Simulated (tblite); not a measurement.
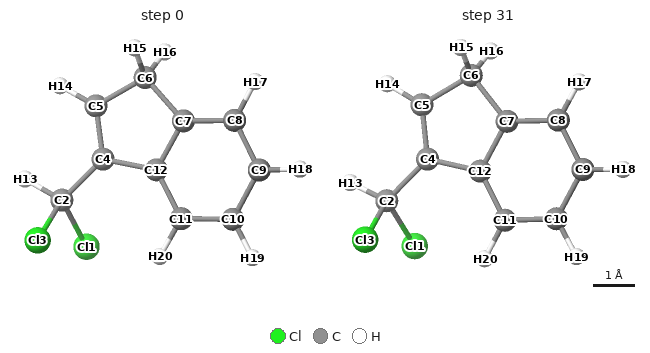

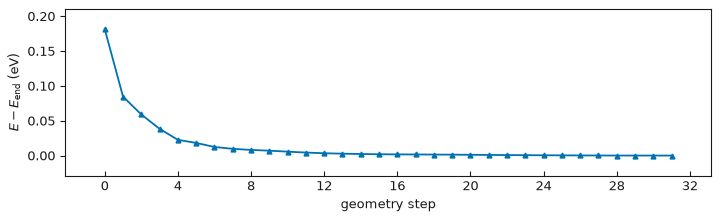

First and last geometry of a relaxation of C10H8Cl2, with the history of the run. The picture is a ball-and-stick view, seen at a tilt.

Method: GFN2-xTB geometry optimisation, gas phase (tblite 0.8.0). 

Q: What do the curves and the structures tell?

A: It converged. After 31 geometry steps the energy has fallen by 0.182 eV. H13 moves most after the best rigid fit: 0.087 Å. By element the largest moves are H 0.087 Å, Cl 0.085 Å, C 0.060 Å. Near-neighbour distances that change, for instance: C2–H13 1.119 → 1.092 Å, Cl1–C2 1.763 → 1.788 Å, C5–H14 1.097 → 1.075 Å, C4–C5 1.323 → 1.344 Å. Bond angles that change, for instance: C5–C6–C7 106.7° → 102.6°, C6–C7–C12 105.1° → 109.2°, C6–C7–C8 134.2° → 130.2°.

Time and hardware: the GFN2-xTB geometry optimisation behind this (20 atoms in its input) took 0.34 s on one thread of Arm Neoverse V2, with a peak memory of 0.18 GiB. The host was shared with other jobs, which can slow a run.
